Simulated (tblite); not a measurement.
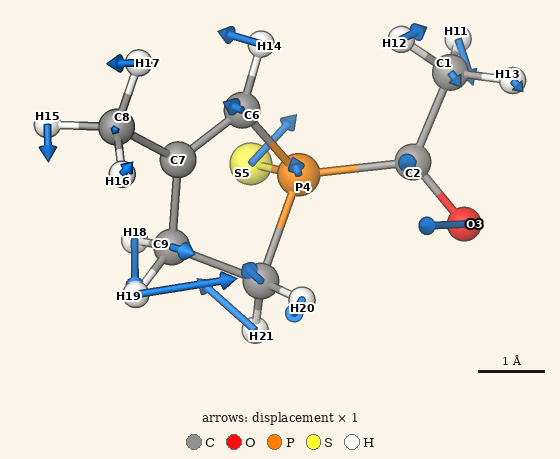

A relaxation of C$_{7}$H$_{11}$OPS. The starting structure is drawn; blue arrows show the displacements, at their true length. The two geometries are superimposed by the best rigid fit.

Style: ball-and-stick. Shown at a tilt.

Method: GFN2-xTB geometry optimisation, gas phase in tblite. 

Q: What did the optimiser do to the structure, and how much energy did it gain?

A: After 173 geometry steps the energy has fallen by 261.6 kJ/mol. An H atom moves most after the best rigid fit: 1.66 Å. By element the largest moves are H 1.66 Å, O 1.60 Å, S 1.16 Å, C 0.67 Å, P 0.36 Å. Near-neighbour distances that change, for instance: P–S 1.691 → 1.941 Å, C–P 1.748 → 1.895 Å, C–C 1.462 → 1.506 Å, C–H 1.131 → 1.090 Å. Among the angles between lasting bonds that change: S–P–C 107.0° → 119.7°, P–C–C 94.6° → 106.0°, C–P–C 113.2° → 103.0°. Among other motions, torsion angles change about C–C by about 70°, C–P by about 60°, C–C by about 55°.
